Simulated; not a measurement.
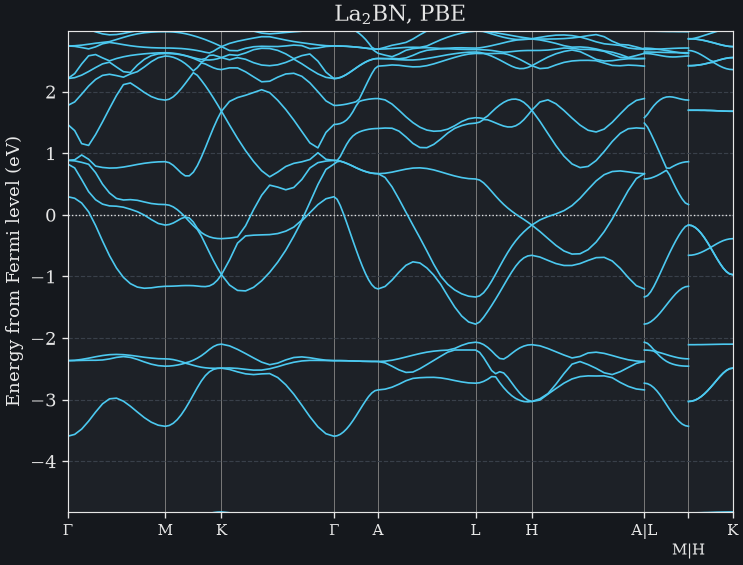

Band structure. Energies are counted from the Fermi level.

> Which Bravais lattice do the labels of the path belong to?

A hexagonal (primitive) lattice: the path Γ–M–K–Γ–A–L–H–A|L–M|H–K runs through the special points of its Brillouin zone.

System: La₂BN, space group P-3m1 (No. 164), 4 atoms in the cell.

```xyz
4
Lattice="3.6487 0.0000 0.0000 -1.8243 3.1599 0.0000 0.0000 0.0000 6.9778" Properties=species:S:1:pos:R:3 pbc="T T T"
La    0.0000    2.1066    1.5373
La    1.8243    1.0533    5.4405
B     0.0000    0.0000    3.4889
N     0.0000    0.0000    0.0000
```

DFT PBE, scalar-relativistic, plane waves, PAW, no spin polarisation, 12×12×8 k mesh, 420 eV cutoff.

> Metal, semiconductor or insulator?

A metal: 3 bands cross the Fermi level along this path.

> On which lines of the path do bands cross the Fermi level?

Bands cross the Fermi level on Γ–M, M–K, K–Γ, Γ–A, A–L, L–H and H–A, and not on L–M and H–K.

> Which levels at M lie nearest to the Fermi level?

At M the nearest levels lie 0.17 eV below and 0.17 eV above the Fermi level.

The structure is an invented one, so it need not be a known or stable phase.

Run time: the PBE single point behind this (4 atoms in its input) took 54 s (wall time) on one thread of Arm Neoverse V1, with a peak memory of 0.56 GiB. Launch command: `dft run input.yaml --threads 1 --pin off --max-ram 2048MiB --backend cpu --events-out ev --progress --plain --runs-dir out`. The host was shared, so the time is rough. The program was a development build.
